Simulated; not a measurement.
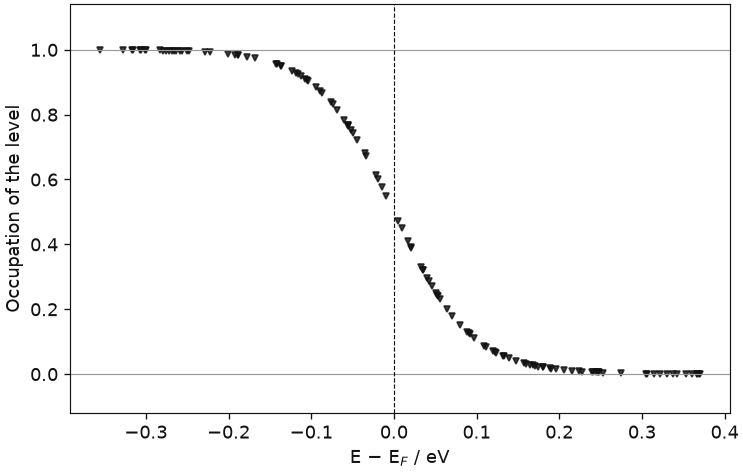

Occupations of the one-electron levels of the k mesh against their energy, from a run on NdB$_{2}$Pd$_{2}$, space group P1, 5 atoms in the cell, with the program.

> Which smearing scheme was used (Fermi-Dirac, Gaussian, Methfessel-Paxton or cold), and about what width?

Fermi-Dirac smearing with a width of 0.046 eV. The occupations stay between 0 and 1 and have long exponential tails; the slope at the Fermi level is 1/(4 × width).

The run behind this (5 atoms in its input) took 99 s (wall time) on one thread of Intel Xeon Platinum 8488C (Sapphire Rapids). The host was shared with other jobs. The program was a development build.
